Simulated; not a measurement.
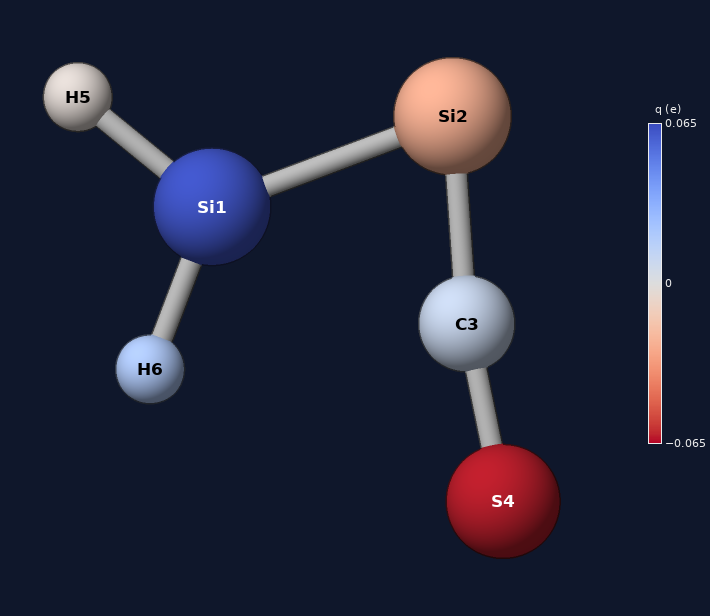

Atoms are coloured by their Mulliken charges. Computed geometry: PBE0-D4/def2-TZVP optimisation. No frequency run is at hand to confirm it as a minimum. Properties computed with RKS PBE0-D4/def2-TZVP.

Give the Mulliken charges atom by atom.

```json
{"atom": "Si1", "value (e)": "0.06"}
{"atom": "Si2", "value (e)": "−0.02"}
{"atom": "C3", "value (e)": "0.01"}
{"atom": "S4", "value (e)": "−0.06"}
{"atom": "H5", "value (e)": "0.00"}
{"atom": "H6", "value (e)": "0.02"}
```

Mulliken values depend strongly on the basis set and can even reverse the polarity of a bond.

The PBE0-D4/def2-TZVP run behind this (6 atoms in its input) needed 32 s of wall time on 2 threads of Arm Neoverse N1. The host was shared with other jobs. The program was a development build.
